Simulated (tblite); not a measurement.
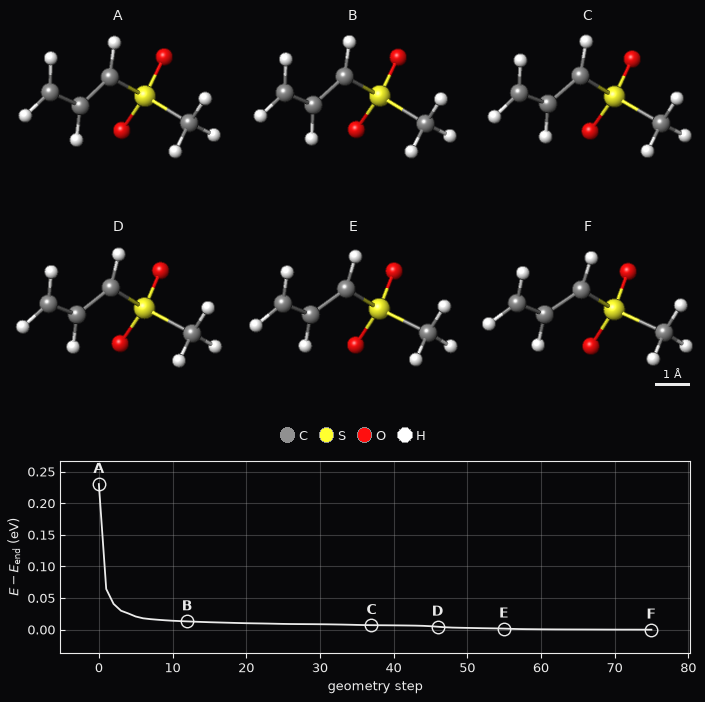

Frames of a relaxation of C₄H₇O₂S (multiplicity 2), marked on the history of the run. Style: ball-and-stick. Shown from a free direction.

Computed with tblite 0.8.0, GFN2-xTB geometry optimisation, gas phase. 

Q: What happens along the run?

A: An H atom moves most after the best rigid fit: 0.37 Å. Largest moves by element: H 0.37 Å, O 0.23 Å, C 0.18 Å, S 0.08 Å. Among the contacts that change: C–C 1.446 → 1.369 Å, C–S 1.760 → 1.820 Å, C–C 1.337 → 1.373 Å, C–S 1.741 → 1.771 Å. Among the angles between lasting bonds that change: C–C–H 121.1° → 115.3°, C–C–H 116.5° → 119.6°, C–C–C 122.3° → 125.1°. The energy falls by 0.230 eV in 75 geometry steps. From step 0 to 12: a C atom moves most (0.07 Å), energy −0.217 eV. From step 12 to 37: an O atom moves most (0.10 Å), energy −0.006 eV. From step 37 to 46: an H atom moves most (0.12 Å), energy −0.002 eV. From step 46 to 55: H atoms move most (0.11 Å), energy −0.003 eV. From step 55 to 75: an H atom moves most (0.09 Å), energy −0.002 eV.

Timing: the GFN2-xTB geometry optimisation behind this (14 atoms in its input) needed 0.42 s of wall time on one thread of Arm Neoverse V1, with a peak memory of 0.18 GiB. The host was shared, so the time is rough.
